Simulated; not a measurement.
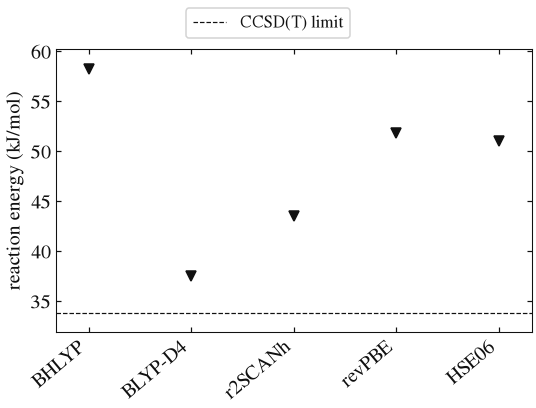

Electronic reaction energy of GeHBr ([GeH][Br]) [singlet] + C₂H₇N (CNC) → C₂H₇GeN (C[N](C)[GeH]) [singlet] + HBr (Br) (SMILES in brackets) at several levels (functionals in def2-TZVPP unless a basis is named), isolated molecules at PBE0-D4 triple-zeta geometries, minima by their frequencies, no zero-point or thermal terms. The line is frozen-core CCSD(T) at the basis limit (MP2 extrapolated from triple and quadruple zeta, plus CCSD(T) less MP2 in a smaller set). No dispersion term is added to BHLYP, r2SCANh, revPBE and HSE06. The limit lies 4.1 kJ/mol from CCSD(T)/def2-TZVPP, so the line itself is uncertain by a part of that.

**What range do the values span, the line included?**

From 33.8 kJ/mol (CCSD(T) limit) to 58.2 kJ/mol (BHLYP).

**Which level comes closest to the line (CCSD(T) limit), and which misses most?**

Closest BLYP-D4 (37.5 kJ/mol), against 33.8 kJ/mol; farthest BHLYP (58.2 kJ/mol).

Note: no scalar relativity up to krypton; outer-core shells are correlated without core-valence functions, which makes the correlated values less sure.
